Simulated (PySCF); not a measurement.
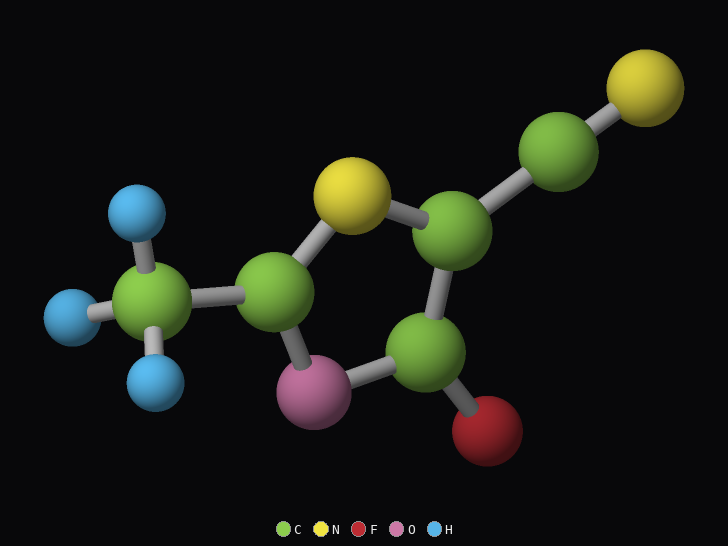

Computed geometry: GFN2-xTB optimisation. No frequency run is at hand to confirm it as a minimum. Level of theory: CAM-B3LYP/def2-SVPD, gas phase (PySCF 2.14.0). Excitations: vertical, linear response.

Computed properties:

The species is C₅H₃FN₂O (`Cc1nc(C#N)c(F)o1`).
- dipole moment: 5.44 D
- HOMO energy (Kohn–Sham orbital): −9.04 eV
- LUMO energy (Kohn–Sham orbital): −0.15 eV
- HOMO–LUMO gap: 8.89 eV
- mean static polarisability: 71.3 bohr³
- lowest vertical singlet excitation: 6.07 eV
- its oscillator strength: 0.126
- brightest of the 8 lowest singlets: 6.68 eV
- its oscillator strength: 0.28

The TDDFT CAM-B3LYP/def2-SVPD run behind this (12 atoms in its input) took 1.9 min of wall time on one thread of Intel Xeon at 2.7 GHz, with a peak memory of 0.98 GiB. The host was shared, so the time is rough.
